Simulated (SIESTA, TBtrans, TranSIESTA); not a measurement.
# Sc chain with one bond drawn out by 0.3 Å: electron transport, first of a series, part 5 of 5

How does the conductance change along a series of junctions, the first being Sc chain with one bond drawn out by 0.3 Å? The current runs along the third cell vector; the first and last atoms are layers of the leads.

SIESTA 5.4.2, TranSIESTA 5.4.2 and TBtrans 5.4.2; PBEsol, numerical atomic orbitals (DZP), PseudoDojo norm-conserving files converted to PSML; Green functions with half-infinite leads (the session's first sound run).

So far, transmission at the Fermi level: step 4 (transmission at zero bias, case stretch 0.3 Å) 3.25; step 10 (another cell, case stretch 0.7 Å, bias 0.5 V) 1.14; step 13 (another cell, case stretch 1.2 Å, bias 0.5 V) 0.954; step 16 (another cell, case stretch 1.8 Å, bias 0.5 V) 0.752; step 19 (another cell, case stretch 2.5 Å, bias 0.5 V) 0.401.

## 22. The open system under bias, box 9 × 9 × 31.2 Å, case stretch 3.2 Å, bias 0.5 V

This step: PBEsol, numerical atomic orbitals (DZP), PseudoDojo norm-conserving files converted to PSML; open system by non-equilibrium Green functions (TranSIESTA 5.4.2).

At this level the bias starts from its own zero-bias density: 0.5 V.

File DEV.fdf:

```
SystemLabel DEV
NumberOfAtoms 10
NumberOfSpecies 1
%block ChemicalSpeciesLabel
  1 21 Sc
%endblock ChemicalSpeciesLabel
LatticeConstant 1.0 Ang
%block LatticeVectors
  9.000000 0.000000 0.000000
  0.000000 9.000000 0.000000
  0.000000 0.000000 31.200000
%endblock LatticeVectors
AtomicCoordinatesFormat Ang
%block AtomicCoordinatesAndAtomicSpecies
  4.500000 4.500000 1.400000 1
  4.500000 4.500000 4.200000 1
  4.500000 4.500000 7.000000 1
  4.500000 4.500000 9.800000 1
  4.500000 4.500000 12.600000 1
  4.500000 4.500000 18.600000 1
  4.500000 4.500000 21.400000 1
  4.500000 4.500000 24.200000 1
  4.500000 4.500000 27.000000 1
  4.500000 4.500000 29.800000 1
%endblock AtomicCoordinatesAndAtomicSpecies
XC.Functional GGA
XC.Authors PBEsol
PAO.BasisSize DZP
PAO.EnergyShift 0.01 Ry
PAO.SplitNorm 0.15
Mesh.Cutoff 300 Ry
ElectronicTemperature 300 K
Spin non-polarized
MaxSCFIterations 120
SCF.MustConverge true
SCF.DM.Tolerance 0.002
SCF.H.Tolerance 0.03 eV
TS.SCF.DM.Tolerance 0.0001
TS.SCF.H.Tolerance 3.675e-04 Ry
SCF.Mixer.Method Pulay
SCF.Mixer.Weight 0.1
SCF.Mixer.History 4
WriteMullikenPop 1
%block kgrid.MonkhorstPack
  1 0 0 0.0
  0 1 0 0.0
  0 0 5 0.0
%endblock kgrid.MonkhorstPack
%block TS.Elecs
  Left
  Right
%endblock TS.Elecs
%block TS.Elec.Left
  HS ELEC.TSHS
  DM-init bulk
  chemical-potential Left
  semi-inf-direction -A3
  electrode-position 1
  bulk true
  Eta 0.0001 eV
  Out-of-core true
  tbt.Out-of-core false
%endblock TS.Elec.Left
%block TS.Elec.Right
  HS ELEC.TSHS
  DM-init bulk
  chemical-potential Right
  semi-inf-direction +A3
  electrode-position end -1
  bulk true
  Eta 0.0001 eV
  Out-of-core true
  tbt.Out-of-core false
%endblock TS.Elec.Right
%block TS.ChemPots
  Left
  Right
%endblock TS.ChemPots
%block TS.ChemPot.Left
  mu V/2
  contour.eq
    begin
      C-Left
      T-Left
    end
%endblock TS.ChemPot.Left
%block TS.Contour.C-Left
  part circle
  from -70.0 eV + V/2 to -10 kT + V/2
  points 40
  method g-legendre
%endblock TS.Contour.C-Left
%block TS.Contour.T-Left
  part tail
  from prev to inf
  points 10
  method g-fermi
%endblock TS.Contour.T-Left
%block TS.ChemPot.Right
  mu -V/2
  contour.eq
    begin
      C-Right
      T-Right
    end
%endblock TS.ChemPot.Right
%block TS.Contour.C-Right
  part circle
  from -70.0 eV - V/2 to -10 kT - V/2
  points 40
  method g-legendre
%endblock TS.Contour.C-Right
%block TS.Contour.T-Right
  part tail
  from prev to inf
  points 10
  method g-fermi
%endblock TS.Contour.T-Right
TS.Elecs.Neglect.Principal true
TS.Contours.Eq.Pole 2.5 eV
%block TS.Contours.nEq
  neq
%endblock TS.Contours.nEq
%block TS.Contour.nEq.neq
  part line
  from -|V|/2 - 5 kT to |V|/2 + 5 kT
  delta 0.02 eV
  method mid-rule
%endblock TS.Contour.nEq.neq
SaveElectrostaticPotential true
DM.UseSaveDM true
SolutionMethod transiesta
TS.Voltage 0.5 eV
TS.SCF.dQ.Converge false
TS.Contours.nEq.Eta 0.005 eV
```

Launch:

```bash
$ OMP_NUM_THREADS=1 mpirun -n 4 siesta DEV.fdf > s5.scf0.5.out
```

Log:

```text
[...]
initatomlists: Number of atoms, orbitals, and projectors:     10   190   180
siesta: k-grid: Number of k-points = 3
ts: Voltage                                         =    0.5000 Volts
Attempting to read DM, EDM from TSDE file... Succeeded...
InitMesh: MESH = 96 x 96 x 360 = 3317760
[...]
iscf     Eharris(eV)        E_KS(eV)     FreeEng(eV)     dDmax    Ef(eV) dHmax(eV)
[...]
ts-scf:   53   -16399.579851   -16399.579248   -16399.579248  0.000391 -2.313397  0.006031
ts-q:    43.201    32.287     0.759    32.287     0.754  0.160E-02
[...]
ts-q:    43.201    32.287     0.759    32.287     0.755  0.153E-02
ts-scf:   56   -16399.578665   -16399.580779   -16399.580779  0.000067 -2.313397  0.002039
[...]
SCF Convergence by DM+H criterion
max |DM_out - DM_in|         :     0.0000672200
max |H_out - H_in|      (eV) :     0.0020389089
     Q(TS) - Q(dev)          :     0.0015323892
SCF cycle converged after 56 iterations
Total charge                  [Q]  :    110.00153
Excess charge                [dQ]  :  1.53239E-03
siesta:         Total =  -13105.019599
siesta:         Fermi =      -2.313397
dhscf: Vacuum level (max, mean) =    0.016045   -0.250470 eV
Job completed
```

Elapsed: 48 s, on 4 MPI ranks of Arm Neoverse V2, shared host; peak memory 1.1 GiB.

The open region is not held to a fixed charge; it ends 0.0015 electron over neutrality, which is small.

## 23. Transmission and current under bias, box 9 × 9 × 31.2 Å, case stretch 3.2 Å, bias 0.5 V

This step: PBEsol, numerical atomic orbitals (DZP), PseudoDojo norm-conserving files converted to PSML; open system by non-equilibrium Green functions (TBtrans 5.4.2).

File TBT.fdf:

```
TS.Voltage 0.5 eV
%block TBT.k
  1 0 0 0.0
  0 1 0 0.0
  0 0 1 0.0
%endblock TBT.k
%block TBT.Contour.line
  from -2.0125 eV to 2.0125 eV
  delta 0.025 eV
  method mid-rule
%endblock TBT.Contour.line
TBT.T.Bulk true
TBT.DOS.Gf true
TBT.T.Eig 3
TBT.Elecs.Eta 0.0001 eV
TBT.DOS.A true
TBT.Current.Orb true
%include DEV.fdf
```

Launch:

```bash
$ OMP_NUM_THREADS=1 mpirun -n 4 tbtrans TBT.fdf > s5.tbt0.5.out
```

Log:

```text
[set-up: chosen lines alone; mixer, timer, moment and ruler lines and repeats of a warning are left out throughout]
                           *  WELCOME TO TBtrans  *
reinit: Reading from file TBT.fdf
reinit: System Label: DEV
tbt: Number of transport k-points = 1
tbt: Electronic temperature (reference)             =  300.0000 K
tbt: Voltage                                        =    0.5000 Volts
tbt:           >> Electrodes <<
tbt: >> Left
tbt:   Chemical shift                               =    0.250000 eV
tbt:   Electronic temperature                       =  300.000000 K
[...]
tbt:   Chemical shift                               =   -0.250000 eV
tbt:   Electronic temperature                       =  300.000000 K
tbt:   Electrode self-energy imaginary Eta          =  0.1000E-03 eV
ts:              >> TBtrans contour <<
 Left principal cell is perfect!
 Right principal cell is perfect!
Region (4): [A]-device
  [ 4 -- 7 ]
  [ 1 -- 3 ]
  [ 4 -- 5 ]
  [ 8 -- 10 ]
  [ 6 -- 7 ]
Region (4): [TRI] device region
tbt: [memory] sum of electrode and sparse: 670.883 kB
tbt: Estimated file size of DEV.TBT.nc: 2.129 MB
[...]
Currents (ensure entire Fermi function window):
Left -> Right, V [V] / I [A]: 0.500000     V / 0.249483E-05 A
Left -> Right, V [V] / P [W]: 0.500000     V / -.543835E-06 W
```

Elapsed: 1.4 s, on 4 MPI ranks; peak memory 0.22 GiB.

The current is 4.99 μA for both spins, so I/V is 0.129 G0. TBtrans prints one spin, half of that. By hand: Landauer's sum over the window from -0.25 to 0.25 eV: T at five even points is 0.105, 0.0979, 0.121, 0.155, 0.179, Simpson's rule gives a mean of 0.128, and I ≈ 77.48 µS × 0.128 × 0.5 V = 4.96 μA, with sharp Fermi edges.

## 24. Trend over the series

This step: conductance over a series of junctions (SIESTA post-processed).

The members are gathered to read the trend.

Table of conductance by stretch:

```
stretch (Å)  conductance (G0 = 2e²/h, a cell)
       0.30                              3.15
       0.70                              1.94
       1.20                             0.983
       1.80                             0.615
       2.50                             0.301
       3.20                             0.108
```

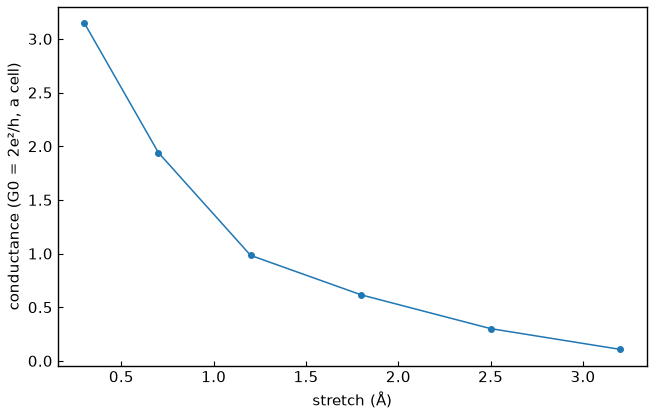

Conductance, plotted against stretch.

Thermopower against stretch:

```
stretch (Å)  thermopower (μV/K)
       0.30               -14.2
       0.70               -12.0
       1.20               -9.62
       1.80               -3.60
       2.50                1.02
       3.20                9.43
```

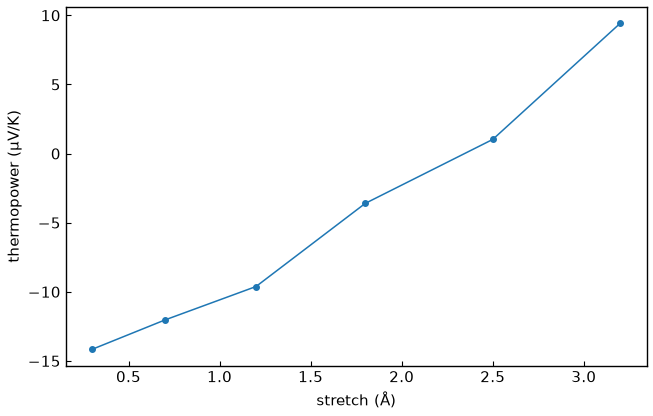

Thermopower, plotted against stretch.

## 25. Results

* conductance, stretch 0.3 Å: 3.15 G₀
* conductance, stretch 3.2 Å: 0.108 G₀

The conductance goes from 3.15 to 0.108 G0 as the stretch goes from 0.3 to 3.2 Å, falling at every step. In the case stretch 0.3 Å the junction passes 87 % of what the lead's channels allow, close to ballistic. The geometry stands as built, unrelaxed. No spin polarisation was allowed, although thin structures of Sc can carry moments. A band edge of the lead lies within 0.04 eV of the Fermi level in the cases stretch 0.3 Å, stretch 0.7 Å, stretch 1.2 Å, stretch 1.8 Å and stretch 2.5 Å, so small shifts move those values. The leads are evenly spaced chains of single atoms, an idealisation: real ones can dimerise or buckle, and some carry moments. Of the session's 35 records, 13 are not shown: repeated electrode runs and relaxations, cycles of the same form as earlier ones, some side tests of settings, or summaries that rest on unsound runs.

[Logs are printed without paths, hosts, clocks, repeated set-up lines and the standing remarks that a program may print on its own settings, such as how far it seeks lower states.]

[Hosts, paths, dates, database ids (printed as entryN), source tags and the programs' standing remarks are cut or masked in the printed files.]

[The hand estimate by Mott's formula is printed only where it lies within 25 % of the full integral.]
